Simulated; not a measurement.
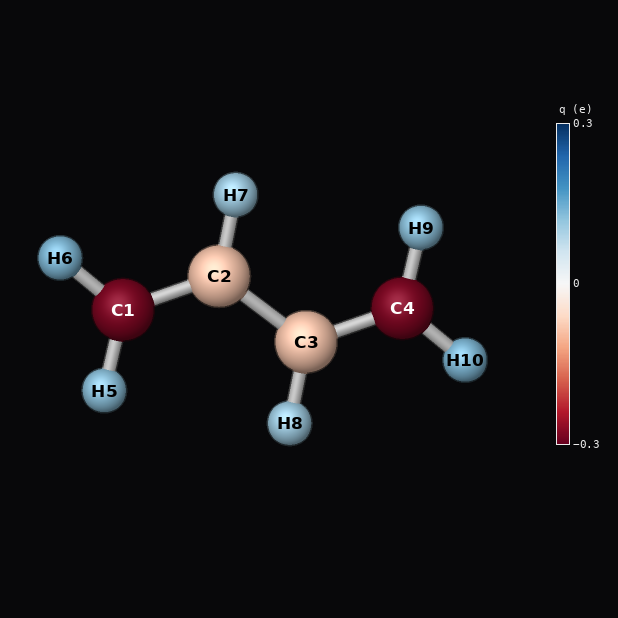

Atoms are coloured by their Mulliken charges. Computed geometry: PBE0-D4/def2-TZVP optimisation. No frequency run is at hand to confirm it as a minimum. Method: RKS PBE0-D4/def2-TZVP.

Give the Mulliken charges atom by atom.

| atom | value (e) |
| --- | --- |
| C1 | −0.28 |
| C2 | −0.08 |
| C3 | −0.08 |
| C4 | −0.28 |
| H5 | 0.12 |
| H6 | 0.13 |
| H7 | 0.11 |
| H8 | 0.11 |
| H9 | 0.12 |
| H10 | 0.13 |

Mulliken values depend strongly on the basis set and can even reverse the polarity of a bond.

Time and hardware: the PBE0-D4/def2-TZVP relaxation behind this (10 atoms in its input) took 4.9 s of wall time on 4 threads of Intel Xeon Platinum 8375C. The host was shared, and the program was a development build.
